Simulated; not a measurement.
# Cl on Fe(110): change of the work function, part 2 of 6

How does Cl on the longbridge site change the work function of Fe(110) as the layer fills?

Plane-wave DFT, PBEsol, built-in PAW (the session's first sound run).

So far: The structure; The clean slab.

## (2) The clean slab (continued)

Running mean over 2.029 Å of the planar mean; the ramp of the sawtooth is left out. Table of electron's electrostatic potential energy less the Fermi level by z:

```
z (Å)  electron's electrostatic potential energy less the Fermi level (eV)
    3                                                                 4.86
    4                                                                 4.85
    5                                                                 4.85
    6                                                                 4.79
    7                                                                 4.03
    8                                                                -3.10
    9                                                                -9.35
   10                                                                -9.41
   11                                                                -9.50
   12                                                                -10.3
   13                                                                -9.73
   14                                                                -10.8
   15                                                                -9.27
   16                                                                -1.61
   17                                                                 4.23
   18                                                                 4.77
   19                                                                 4.81
   20                                                                 4.81
   21                                                                 4.81
```

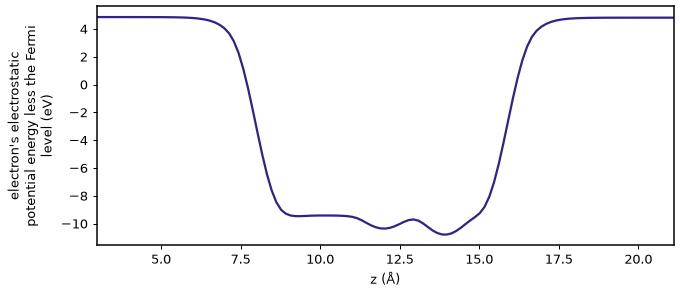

Electron's electrostatic potential energy less the Fermi level against z.

Site moment by atom:

```
atom  site moment (μB)
 Fe1              2.65
 Fe2              2.31
 Fe3              2.22
 Fe4              2.53
```

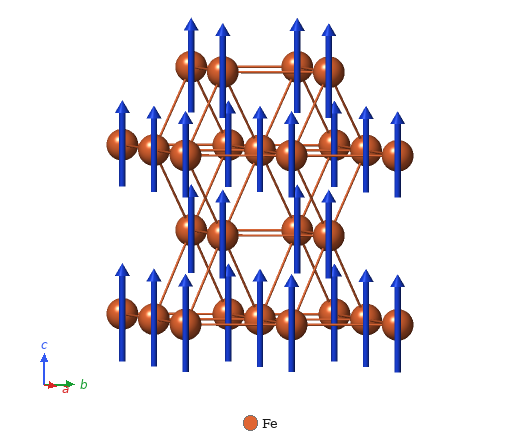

Site moment as arrows, the longest 2.65 μB. Up and down stand for the sign. Arrows give size and sign along the axis of quantisation, drawn up and down the page. 2×2×1 cells are drawn. Some periodic images of atoms are drawn too.

The relaxation took 4 steps and lowered the energy by 0.063 eV; the largest force on the free atoms ends at 0.0015 eV/Å.

The work function of the upper face is 4.81 eV.

## (3) Adsorbate added, k-mesh 7×7×1, coverage 0.25 ML

System of this step: Cl/Fe(110). The cell holds 17 atoms: 16 Fe and 1 Cl. Cell: a = 4.971 Å, b = 4.971 Å, c = 25.856 Å, α = 90.0°, β = 90.0°, γ = 70.5°. Vacuum lies along c.

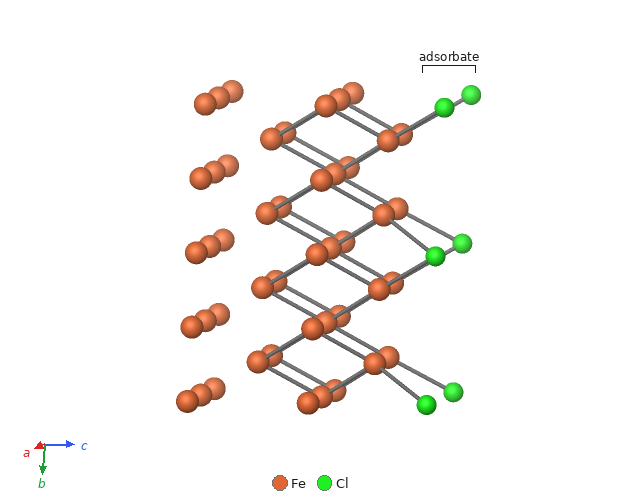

The cell of this step (iron orange, chlorine green). Bonds to atoms that aren't drawn are left out. 1×2×1 cells are drawn. Some periodic images of atoms are drawn too.

The clean slab as it ended is repeated in the plane and the adsorbate is set on one face; the cell's size fixes the coverage, and the k-mesh shrinks with it to keep the sampling density about even. Adsorbate and upper layers relax, since the dipole depends on the height.

Contents of input.yaml:

```yaml
crystal:
  lattice:
    - [4.058792924, -2.87, 0.0]
    - [4.058792924, 2.87, 0.0]
    - [0.0, 0.0, 25.8560464217]
  atoms:
    - { symbol: Fe, position: [0.0, 0.0, 0.3480810582], spin: 2.65 }
    - { symbol: Fe, position: [0.25, 0.25, 0.4265693324], spin: 2.31 }
    - { symbol: Fe, position: [0.0, 0.0, 0.5014732803], spin: 2.22 }
    - { symbol: Fe, position: [0.25, 0.25, 0.5747842506], spin: 2.53 }
    - { symbol: Fe, position: [0.0, 0.5, 0.3480810582], spin: 2.65 }
    - { symbol: Fe, position: [0.25, 0.75, 0.4265693324], spin: 2.31 }
    - { symbol: Fe, position: [0.0, 0.5, 0.5014732803], spin: 2.22 }
    - { symbol: Fe, position: [0.25, 0.75, 0.5747842506], spin: 2.53 }
    - { symbol: Fe, position: [0.5, 0.0, 0.3480810582], spin: 2.65 }
    - { symbol: Fe, position: [0.75, 0.25, 0.4265693324], spin: 2.31 }
    - { symbol: Fe, position: [0.5, 0.0, 0.5014732803], spin: 2.22 }
    - { symbol: Fe, position: [0.75, 0.25, 0.5747842506], spin: 2.53 }
    - { symbol: Fe, position: [0.5, 0.5, 0.3480810582], spin: 2.65 }
    - { symbol: Fe, position: [0.75, 0.75, 0.4265693324], spin: 2.31 }
    - { symbol: Fe, position: [0.5, 0.5, 0.5014732803], spin: 2.22 }
    - { symbol: Fe, position: [0.75, 0.75, 0.5747842506], spin: 2.53 }
    - { symbol: Cl, position: [0.0, 0.0, 0.6519189418] }
magnetization:
  spin_polarized: true
kpoints:
  mp_grid: { grid: [7, 7, 1] }
hamiltonian:
  xc: pbesol
scf:
  occupations: { method: fermi_dirac, width: 0.1 }
  convergence: { dr2_threshold: 1.0e-08 }
efield:
  axis: 3
  dipole_correction: true
  ramp_position: 0.97
  ramp_width: 0.06
relax:
  f_tol: 0.02
  max_steps: 60
  constraints: [{ sites: [0, 1, 4, 5, 8, 9, 12, 13] }]
output:
  bader: true
  dos: { projected: true, e_range: [-8, 4] }
  write_potential: true
  write_density: true
  volumetric_format: npy
  elf: true
```

Started as:

```
dft run input.yaml --threads 4 --pin off --max-ram 12288MiB --backend cpu --events-out ev --progress --plain --runs-dir out
```

Numbers of over 12 decimals in the logs are rounded to 6 here.

The log of the run:

```text
[...]
Crystal: 17 atoms, lattice volume = 602.381 Å³
Basis set: ecut = 420 eV, 11799 PW (Γ), exchange–correlation on 72×72×360 points (8 copies of the dense FFT grid, shifted against one another)
Bands: 182, of which v1, the nominal top of the filled ones, is band 132 counted from 1 (131 counted from 0)
Symmetry: 4 space group operations
k-points: 16 of 49
[...]
Starting moments: Σ|m| = 38.84 μB on 16 of 17 sites
[...]
SCF iter   1: F=—  HF=-72235.789152 eV  |F-HF|=—  |Δ(HF+E_count)|=         —  Δρ=4.41e-2 (↑2.05e-2 ↓4.41e-2)  dr2=4.19e1  dr2_m=1.73e0  M=37.565 μB ∫|m|=37.865 μB  β_m=1.00  ethr=3.10e-3  p=-0.000 e·Å  D=-1.04e-6 V/Å  ΔV_dip=0.00 eV  dr2_dipole=1.02e-1  V_vac-E_F(+/−)=7.57/7.57 eV  ⟨swp⟩=9.8  Hψ=30837  notcnv=0  defer=325
[...]
SCF iter  18: F=-72236.363881 eV  HF=-72236.363881 eV  |F-HF|=1.18e-9  |Δ(HF+E_count)|=   1.22e-9  Δρ=2.34e-7 (↑1.90e-7 ↓2.34e-7)  dr2=1.61e-9  dr2_m=2.73e-11  M=39.202 μB ∫|m|=40.527 μB  ethr=1.00e-12  p=-0.034 e·Å  D=-1.02e-2 V/Å  ΔV_dip=0.26 eV  dr2_dipole=1.59e-10  V_vac-E_F(+/−)=5.10/4.84 eV  ⟨swp⟩=14.6  Hψ=41296  notcnv=0
SCF 1 converged in 18 iterations: F = -72236.363881 eV  dr2 = 1.61e-9
[...]
relax step   1: F+E_penalty+E_count = -72236.36388099 eV  Δ(F+E_penalty+E_count) = +0.000e0 eV  max|allowed force component| = 1.465e0 eV/Å  Δτ_max = 0.0000 Å  (18 SCF iters, accepted)
[...]
SCF iter  12: F=-72236.558634 eV  HF=-72236.558634 eV  |F-HF|=2.75e-9  |Δ(HF+E_count)|=   2.46e-8  Δρ=7.05e-7 (↑5.87e-7 ↓7.05e-7)  dr2=8.89e-9  dr2_m=1.17e-9  M=39.143 μB ∫|m|=40.491 μB  ethr=1.87e-12  p=0.005 e·Å  D=1.58e-3 V/Å  ΔV_dip=-0.04 eV  dr2_dipole=1.57e-9  V_vac-E_F(+/−)=4.80/4.84 eV  ⟨swp⟩=12.1  Hψ=41517  notcnv=0
SCF 2 converged in 12 iterations: F = -72236.558634 eV  dr2 = 8.89e-9
relax step   2: F+E_penalty+E_count = -72236.55863450 eV  Δ(F+E_penalty+E_count) = -1.948e-1 eV  max|allowed force component| = 8.354e-1 eV/Å  Δτ_max = 0.1519 Å  (12 SCF iters, accepted)
SCF iter   1: F=—  HF=-72236.662543 eV  |F-HF|=—  |Δ(HF+E_count)|=         —  Δρ=2.91e-3 (↑2.74e-3 ↓2.91e-3)  dr2=1.67e-1  dr2_m=2.32e-2  M=39.074 μB ∫|m|=40.453 μB  β_m=1.00  ethr=5.77e-4  p=0.005 e·Å  D=1.58e-3 V/Å  ΔV_dip=-0.04 eV  dr2_dipole=3.89e-2  V_vac-E_F(+/−)=4.78/4.82 eV  ⟨swp⟩=4.8  Hψ=15004  notcnv=0  defer=580
[...]
SCF iter  13: F=-72236.639730 eV  HF=-72236.639730 eV  |F-HF|=3.81e-9  |Δ(HF+E_count)|=   5.89e-9  Δρ=6.45e-7 (↑3.71e-7 ↓6.45e-7)  dr2=8.02e-9  dr2_m=3.10e-10  M=39.119 μB ∫|m|=40.494 μB  ethr=1.11e-12  p=0.037 e·Å  D=1.12e-2 V/Å  ΔV_dip=-0.29 eV  dr2_dipole=6.99e-10  V_vac-E_F(+/−)=4.55/4.84 eV  ⟨swp⟩=12.2  Hψ=40268  notcnv=0
SCF 3 converged in 13 iterations: F = -72236.639730 eV  dr2 = 8.02e-9
relax step   3: F+E_penalty+E_count = -72236.63973029 eV  Δ(F+E_penalty+E_count) = -8.110e-2 eV  max|allowed force component| = 1.452e-1 eV/Å  Δτ_max = 0.1667 Å  (13 SCF iters, accepted)
SCF iter   1: F=—  HF=-72236.641076 eV  |F-HF|=—  |Δ(HF+E_count)|=         —  Δρ=4.09e-4 (↑4.09e-4 ↓3.03e-4)  dr2=2.97e-3  dr2_m=4.80e-4  M=39.148 μB ∫|m|=40.523 μB  β_m=1.00  ethr=9.64e-6  p=0.037 e·Å  D=1.12e-2 V/Å  ΔV_dip=-0.29 eV  dr2_dipole=1.12e-3  V_vac-E_F(+/−)=4.56/4.85 eV  ⟨swp⟩=3.0  Hψ=10315  notcnv=0  defer=560
[...]
SCF iter  11: F=-72236.641256 eV  HF=-72236.641256 eV  |F-HF|=2.04e-9  |Δ(HF+E_count)|=   5.34e-9  Δρ=3.95e-7 (↑3.95e-7 ↓2.86e-7)  dr2=3.63e-9  dr2_m=2.12e-10  M=39.145 μB ∫|m|=40.521 μB  ethr=2.85e-12  p=0.034 e·Å  D=1.02e-2 V/Å  ΔV_dip=-0.26 eV  dr2_dipole=5.62e-10  V_vac-E_F(+/−)=4.58/4.84 eV  ⟨swp⟩=10.8  Hψ=39738  notcnv=0
SCF 4 converged in 11 iterations: F = -72236.641256 eV  dr2 = 3.63e-9
[...]
relax step   4: F+E_penalty+E_count = -72236.64125571 eV  Δ(F+E_penalty+E_count) = -1.525e-3 eV  max|allowed force component| = 9.958e-3 eV/Å  Δτ_max = 0.0220 Å  (11 SCF iters, accepted)
NSCF: frozen V_eff on 16 k-points
[...]
SCF converged after 11 iterations
Magnetization: 39.1455 μB (151.0727 up, 111.9273 down)
Absolute magnetization: 40.5216 μB (∫|ρ↑−ρ↓|, with the PAW one-centre terms)
[...]
Per-site moments (μB) at R_I (Å): [(2.660336, 1.025266), (2.327931, 0.996397), (2.349601, 0.996432), (2.632069, 0.988272), (2.641248, 1.025266), (2.344503, 0.992721), (2.274458, 0.988272), (2.354056, 0.937037), (2.641248, 1.025266), (2.344503, 0.992721), (2.274458, 0.988272), (2.354056, 0.937037), (2.642809, 1.025266), (2.327931, 0.996397), (2.053844, 0.965103), (2.632069, 0.988272), (0.079198, 0.937037)]
Free energy (F): -72236.641256 eV
[...]
Internal energy: -72236.075137 eV  (E = F + TS)
E sigma→0 (E₀):  -72236.358196 eV
Entropy (-TS):   -0.566119 eV (-33.301 meV/atom)
Fermi energy:    2.751006 eV
Dipole field:    D = 0.010225 V/Å  (p = 0.034038 e·Å, saw-weighted, corrected)
Work function:   Φ+ = 4.5772 eV   Φ− = 4.8416 eV
[...]
--- Forces (eV/Å), atoms counted from 1 ---
  atom   1  Fe     0.00000000     0.00000000     0.56581934
  atom   2  Fe    -0.00557792     0.00000000    -0.58592961
  atom   3  Fe     0.00000000     0.00000000     0.00995801
  atom   4  Fe    -0.00472009     0.00000000    -0.00728890
  atom   5  Fe    -0.00000000     0.00000000     0.60892559
  atom   6  Fe     0.00000000     0.02052501    -0.61826221
  atom   7  Fe     0.00000000     0.00000000     0.00399348
  atom   8  Fe     0.00000000    -0.00123676    -0.00311909
  atom   9  Fe    -0.00000000     0.00000000     0.60892559
  atom  10  Fe     0.00000000    -0.02052501    -0.61826221
  atom  11  Fe     0.00000000     0.00000000     0.00399348
  atom  12  Fe     0.00000000     0.00123676    -0.00311909
  atom  13  Fe     0.00000000     0.00000000     0.62634682
  atom  14  Fe     0.00557792     0.00000000    -0.58592961
  atom  15  Fe     0.00000000     0.00000000    -0.00062663
  atom  16  Fe     0.00472009     0.00000000    -0.00728890
  atom  17  Cl     0.00000000     0.00000000     0.00189903
  max |Σ_I F_I| component: 3.51e-5 eV/Å
--- Band table (eV; the first three rows and the last of 32) ---
  k-point 0 ↑: bands = [... 128 lower, 1.6428, 1.6506, 1.6550, 1.6627, 1.6909, 1.7668, 1.7743, 1.9686, ... 46 higher]
  k-point 1 ↑: bands = [... 128 lower, 1.6169, 1.6457, 1.6981, 1.7062, 1.7221, 1.7415, 1.7663, 1.8076, ... 46 higher]
  k-point 2 ↑: bands = [... 128 lower, 1.5880, 1.6064, 1.6604, 1.6767, 1.6999, 1.7381, 1.7485, 1.7753, ... 46 higher]
  k-point 15 ↓: bands = [... 128 lower, 3.7885, 3.8543, 3.9381, 3.9557, 3.9672, 4.0793, 4.1970, 4.2157, ... 46 higher]
--- Relaxed structure (4 steps of the walk, 4 accepted, 0 SCFs on fresh bases) ---
  F+E_penalty+E_count = -72236.64125571 eV   max|allowed force component| = 9.958e-3 eV/Å
  atoms:
    - { symbol: Fe, position: [0.0, 0.0, 0.348081] }
    - { symbol: Fe, position: [0.25, 0.25, 0.426569] }
    - { symbol: Fe, position: [0.0, 0.0, 0.501722] }
    - { symbol: Fe, position: [0.248132, 0.248132, 0.575916] }
    - { symbol: Fe, position: [0.0, 0.5, 0.348081] }
    - { symbol: Fe, position: [0.250000, 0.75, 0.426569] }
    - { symbol: Fe, position: [0.0, 0.5, 0.501718] }
    - { symbol: Fe, position: [0.265652, 0.734348, 0.575326] }
    - { symbol: Fe, position: [0.5, 0.0, 0.348081] }
    - { symbol: Fe, position: [0.75, 0.250000, 0.426569] }
    - { symbol: Fe, position: [0.5, 0.0, 0.501718] }
    - { symbol: Fe, position: [0.734348, 0.265652, 0.575326] }
    - { symbol: Fe, position: [0.5, 0.5, 0.348081] }
    - { symbol: Fe, position: [0.75, 0.75, 0.426569] }
    - { symbol: Fe, position: [0.5, 0.5, 0.501289] }
    - { symbol: Fe, position: [0.751868, 0.751868, 0.575916] }
    - { symbol: Cl, position: [0.0, 0.0, 0.640446] }
--- Bader charges: 17 sites ---
  site symbol  charge [e]  shift [e]    m [muB]
     0     Fe     -0.0161     0.0001     2.7134
     1     Fe      0.0161     0.0001     2.2983
     2     Fe      0.0256     0.0001     2.3254
     3     Fe      0.1395     0.0003     2.6670
     4     Fe     -0.0169     0.0001     2.6910
     5     Fe      0.0144     0.0000     2.3156
     6     Fe      0.0246     0.0000     2.2523
     7     Fe      0.1226     0.0007     2.3954
     8     Fe     -0.0169     0.0001     2.6910
     9     Fe      0.0144     0.0000     2.3156
    10     Fe      0.0246     0.0000     2.2523
    11     Fe      0.1226     0.0007     2.3954
    12     Fe     -0.0124     0.0001     2.6880
    13     Fe      0.0160     0.0001     2.2983
    14     Fe     -0.0244     0.0002     2.0314
    15     Fe      0.1395     0.0003     2.6670
    16     Cl     -0.5730     0.0021     0.1479
  estimated error of the sums over rays = 6.2e-4 e
```

The job ended after 16 min (4 threads of Arm Neoverse V1, shared host; peak memory 4.4 GiB; 61 min of CPU time).

Step by step:

```
step  energy less that of the first step (eV)  largest force component (eV/Å)
   1                                   0.0000                          1.4649
   2                                  -0.1948                          0.8354
   3                                  -0.2758                          0.1452
   4                                  -0.2774                          0.0100
```

Forces are held to the 4 operations that the run works with; a distortion that breaks them can't arise in this run.

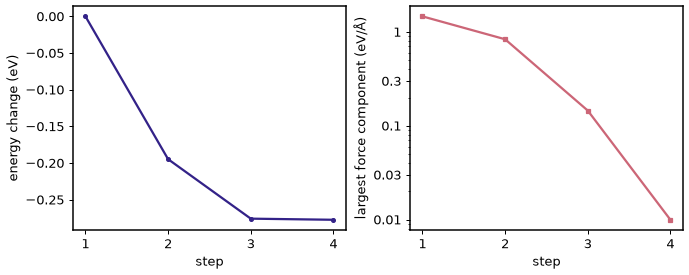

Energy and largest force along the relaxation.

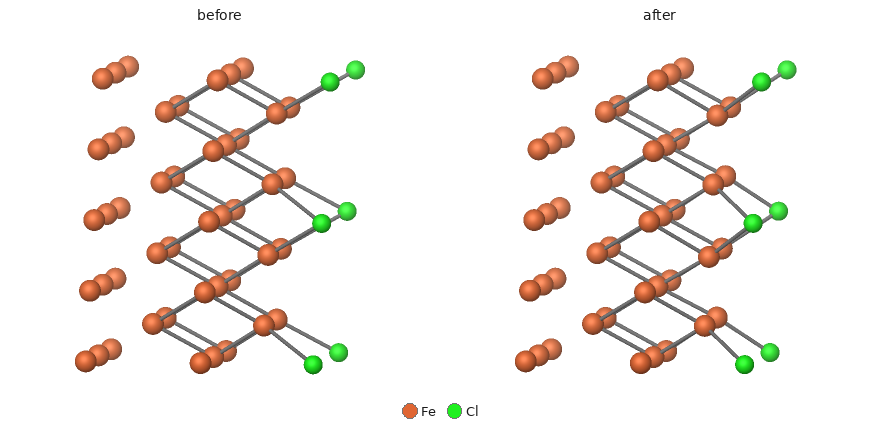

Before and after, at one scale. Bonds to atoms that aren't drawn are left out.

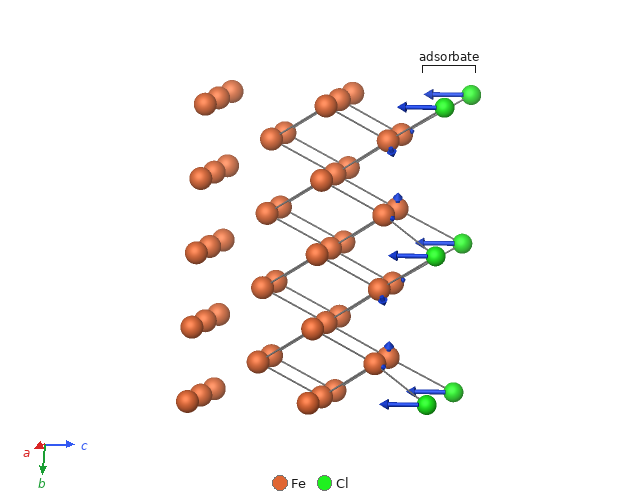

Displacements in the relaxation, exaggerated; the longest in the cell stands for 0.30 Å. Bonds to atoms that aren't drawn are left out. 1×2×1 cells are drawn. Some periodic images of atoms are drawn too.

The atoms that moved most (Å):

```
atom      dx      dy      dz  length
Cl17   0.000   0.000  -0.297   0.297
 Fe8   0.000  -0.090   0.014   0.091
Fe12   0.000   0.090   0.014   0.091
Fe16   0.015   0.000   0.029   0.033
 Fe4  -0.015   0.000   0.029   0.033
 Fe3   0.000   0.000   0.006   0.006
 Fe7   0.000   0.000   0.006   0.006
Fe11   0.000   0.000   0.006   0.006
```

The relaxed structure:

```xyz
17
Lattice="4.0588 -2.8700 0.0000 4.0588 2.8700 0.0000 0.0000 0.0000 25.8560" Properties=species:S:1:pos:R:3
Fe    0.0000    0.0000    9.0000
Fe    2.0294    0.0000   11.0294
Fe    0.0000    0.0000   12.9726
Fe    2.0142    0.0000   14.8909
Fe    2.0294    1.4350    9.0000
Fe    4.0588    1.4350   11.0294
Fe    2.0294    1.4350   12.9725
Fe    4.0588    1.3452   14.8756
Fe    2.0294   -1.4350    9.0000
Fe    4.0588   -1.4350   11.0294
Fe    2.0294   -1.4350   12.9725
Fe    4.0588   -1.3452   14.8756
Fe    4.0588    0.0000    9.0000
Fe    6.0882    0.0000   11.0294
Fe    4.0588    0.0000   12.9614
Fe    6.1034    0.0000   14.8909
Cl    0.0000    0.0000   16.5594
```

This step gave:

```yaml
energy_at_zero_smearing: -72236.3582 eV
total_moment: 39.15 μB
work_function_upper_face: 4.577 eV
work_function_lower_face: 4.842 eV
dipole_along_the_normal: 0.03404 e·Å
step_between_the_vacuum_levels: -0.2644 eV
```

Running mean over 2.029 Å of the planar mean; the ramp of the sawtooth is left out. The electron's electrostatic potential energy less the Fermi level by z:

```
z (Å)  electron's electrostatic potential energy less the Fermi level (eV)
    4                                                                 4.84
    6                                                                 4.77
    8                                                                -3.10
   10                                                                -9.41
   12                                                                -10.3
   14                                                                -10.6
   16                                                                -4.54
   18                                                                 3.91
   20                                                                 4.58
   22                                                                 4.58
```

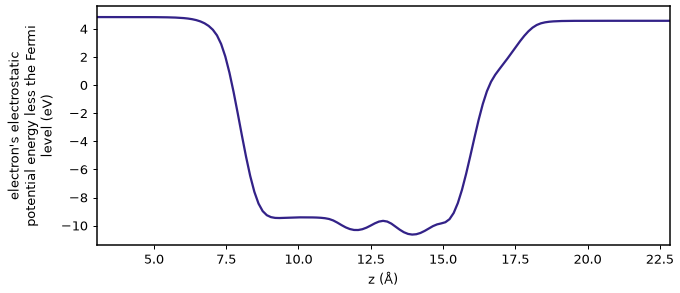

Electron's electrostatic potential energy less the Fermi level against z.

The density of states has structure finer than the step of the table below, so its rows give means over 0.5 eV, whole bins alone (the curve runs from -8 to 1.98 eV). Peaks (eV: height): total -1.59: 49.7, -1.50: 44.8, -1.20: 63.9, -0.99: 52.7, -0.87: 49.2, 1.74: 44.1, 1.89: 48.5; up -3.10: 32.0, -2.71: 24.2, -1.50: 28.6, -1.11: 38.0, -0.99: 40.1, -0.93: 31.8, -0.78: 26.3; down -1.59: 29.1, -1.20: 29.9, 1.29: 24.9, 1.56: 33.3, 1.62: 36.3, 1.74: 41.1, 1.89: 46.5.

Table of density of states by energy, zero at the Fermi level; means over each step; values in states/eV a cell:

```
energy (eV)  total     up   down
       -7.5   1.03  0.540  0.491
       -7.0   1.75   1.19  0.559
       -6.5   3.54   2.08   1.46
       -6.0   6.46   4.11   2.35
       -5.5   5.86   2.00   3.87
       -5.0   5.43   4.00   1.43
       -4.5   11.1   9.42   1.70
       -4.0   15.2   12.7   2.50
       -3.5   17.8   13.5   4.34
       -3.0   26.2   20.3   5.92
       -2.5   27.8   18.8   9.01
       -2.0   18.4   10.7   7.62
       -1.5   37.4   22.4   15.0
       -1.0   48.7   30.5   18.2
       -0.5   27.0   12.3   14.7
        0.0   16.7   8.41   8.24
        0.5   11.9   3.23   8.66
        1.0   18.9   2.74   16.1
        1.5   27.8   2.82   25.0
```

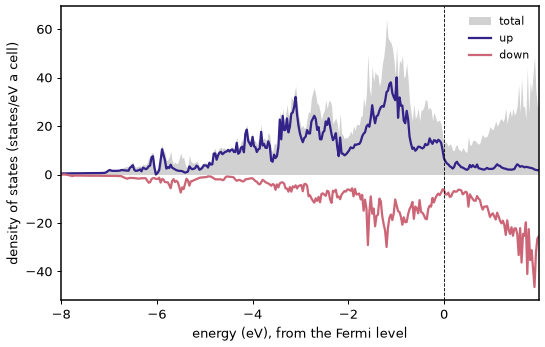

Density of states against energy. Down spins are drawn negative.

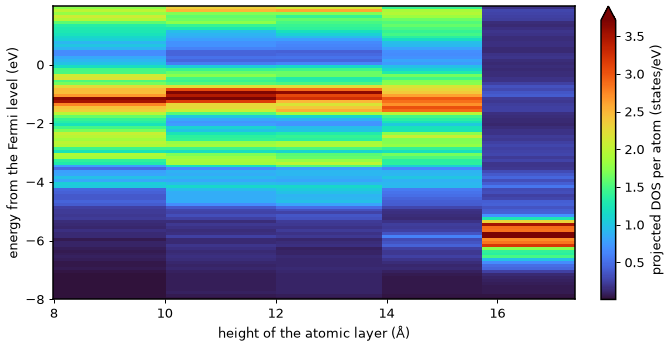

Projected DOS per atom over height of the atomic layer and energy from the Fermi level. Layers: Fe4 Fe4 Fe4 Fe4 Cl from below.

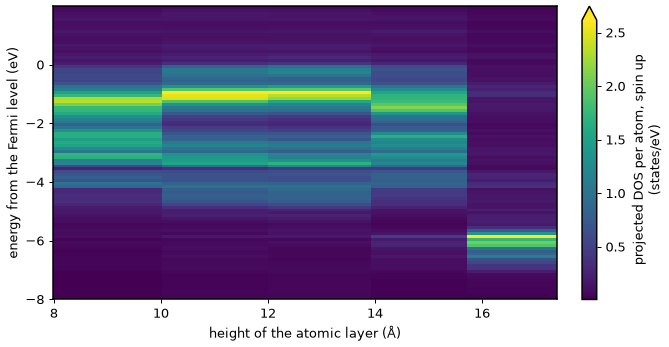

Projected DOS per atom, spin up over height of the atomic layer and energy from the Fermi level. Layers: Fe4 Fe4 Fe4 Fe4 Cl from below.

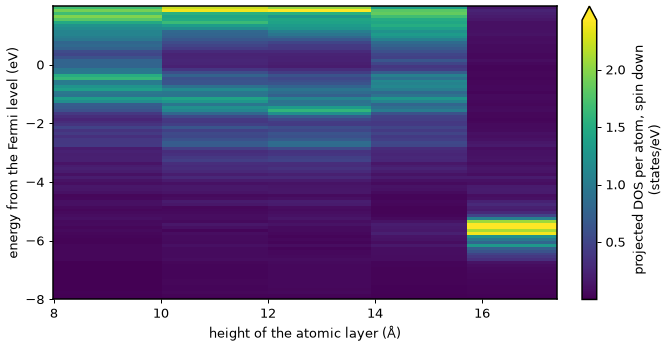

Projected DOS per atom, spin down over height of the atomic layer and energy from the Fermi level. Layers: Fe4 Fe4 Fe4 Fe4 Cl from below.

(Continued in part 3 of 6.)

[Logs are printed without paths, hosts, clocks, repeated set-up lines and the standing remarks that a program may print on its own settings, such as how far it seeks lower states.]

[Hosts, paths, dates, database ids (printed as entryN), source tags and the programs' standing remarks are cut or masked in the printed files.]

[Maps of the electrostatic potential energy from the program leave out the sawtooth potential of an applied field or a dipole correction, so their vacuum need not be flat; planar profiles and work functions include it.]
